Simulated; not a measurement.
# A vibronic line shape, S = 11.0

A model of a colour centre with displaced harmonic modes; the modes are chosen for illustration and stand for no material. The left panel shows four vibrations and how strongly an electronic transition excites each, the right one the spectrum that follows at 0 K. The transition without any vibration lies at 2.146 eV (dashed).

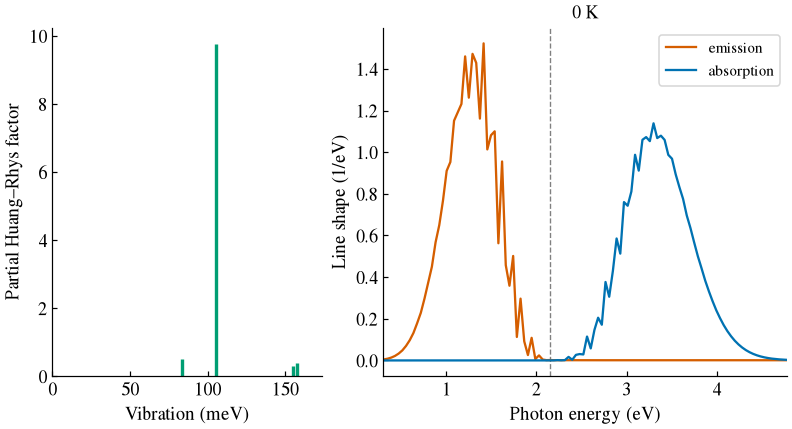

The Huang–Rhys factors add up to 10.95, the mean number of quanta that the transition leaves behind at low temperature. The mode at 105.3 meV carries the largest part of the relaxation energy, which is 1.18 eV in all. At absolute zero the zero-phonon line has a share exp(−10.95) = 1.8 × 10⁻⁵ of the line shape, before the factor of the photon energy that emission and absorption add, so the spectrum is all sideband. Emission peaks at 1.414 eV and absorption at 3.300 eV, on either side of the zero-phonon line.

Unless a measurement is named, the values are calculated.

Cost of the run (sum-sidebands (post-processing)): 0.43 s of wall time on 1 thread of Arm Neoverse N1, shared host.
